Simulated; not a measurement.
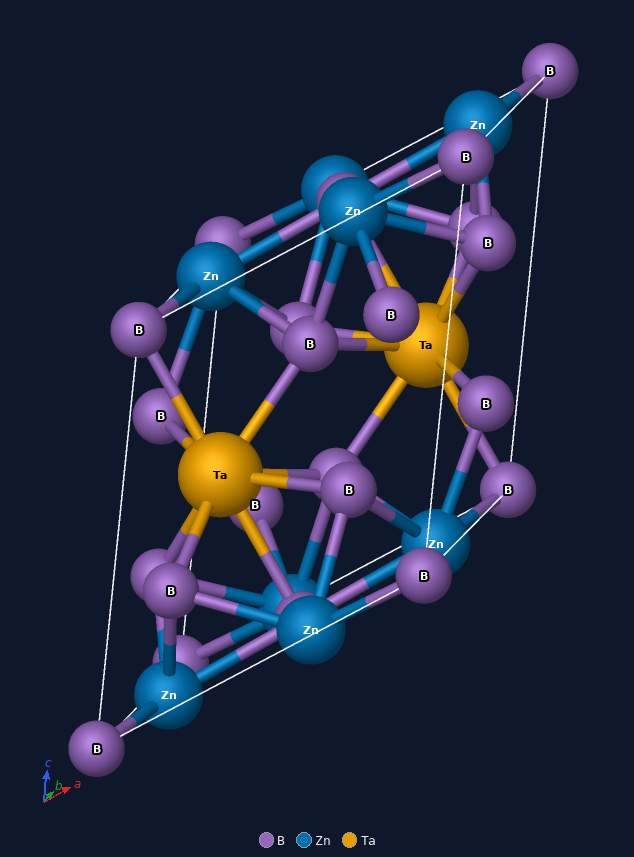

Ball-and-stick model, viewed slightly off an axis. The wireframe shows the simulation cell.

```xyz
16
Lattice="0.0000 6.0211 0.0000 6.0211 0.0000 0.0000 3.0105 3.0105 -5.1819" Properties=species:S:1:pos:R:3 pbc="T T T"
B     7.0257    4.0152   -3.6426
B     8.0270    7.0257   -3.6426
B     5.0165    8.0270   -3.6426
B     4.0152    5.0165   -3.6426
B     1.0046    2.0059   -1.5393
B     2.0059    5.0165   -1.5393
B     5.0165    4.0152   -1.5393
B     4.0152    1.0046   -1.5393
B     0.0000    0.0000    0.0000
B     3.0105    3.0105    0.0000
Zn    3.7561    6.7667   -5.1819
Zn    5.2755    3.7561   -5.1819
Zn    8.2860    5.2755   -5.1819
Zn    3.7561    5.2755    0.0000
Ta    3.0105    3.0105   -2.5909
Ta    6.0211    6.0211   -2.5909
```

Results below were computed with DFT, PAW plane waves, r2SCAN; the settings were 500 eV cutoff, Brillouin-zone sampling on a 7×7×7 mesh, Fermi-Dirac smearing of 0.1 eV, no spin polarisation. The pressure of the cell is -11 GPa.

> What net charge does each kind of atom have (Bader)?

Ta +1.47 e; Zn +0.46 e; B -0.48 e.

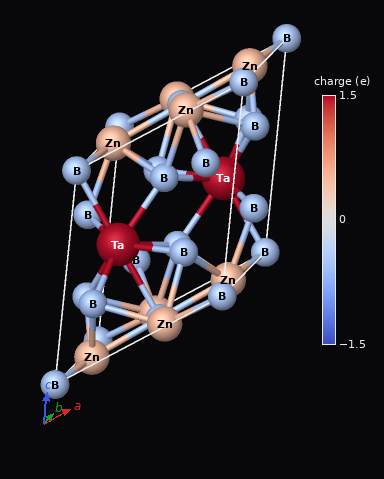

The atoms coloured by those charges.

Provenance: a generated cell, made by putting these elements into a known structure type (the compound may or may not exist in this form); not relaxed. The program was used for an electronic-structure calculation on it.

At this level of theory the cell isn't at rest (stretched, at -11 GPa and force components up to 2.3 eV/Å), so its distances can differ from those at equilibrium, the more so the softer the solid.

Run time: the run behind this (16 atoms in its input) took 2.9 min of wall time on one thread (processor not recorded). The program was a development build.
